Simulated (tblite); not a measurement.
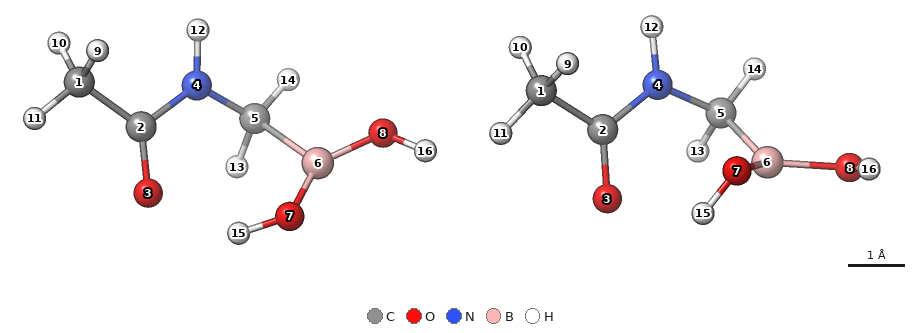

Two geometries of C3H8BNO3 (charge +1, multiplicity 2), drawn at one scale. One is the start of a relaxation, the other its converged end. A ball-and-stick model, seen from a free direction.

Computed with GFN2-xTB geometry optimisation, gas phase in tblite. 

**Which of the two is the end point?**

The left one is the relaxed one. The atom that moves furthest after the best rigid fit is O7 (0.95 Å). By element the largest moves are O 0.95 Å, H 0.62 Å, B 0.29 Å, C 0.18 Å, N 0.07 Å. Among the contacts that change: C5–B6 1.575 → 1.785 Å, B6–O8 1.493 → 1.300 Å, B6–O7 1.453 → 1.297 Å, N4–C5 1.435 → 1.379 Å. Bond angles that change, for instance: O7–B6–O8 116.0° → 134.4°, B6–O8–H16 106.6° → 123.6°, B6–O7–H15 112.0° → 125.7°. Groups turn about B6–O7 by about 75°, B6–O8 by about 25°. Over 93 geometry steps the energy falls by 46.1 kcal/mol.

Timing: the GFN2-xTB geometry optimisation behind this (16 atoms in its input) needed 0.42 s (wall time) on one thread of Arm Neoverse V2, with a peak memory of 0.18 GiB. The host was shared, so the time is rough.
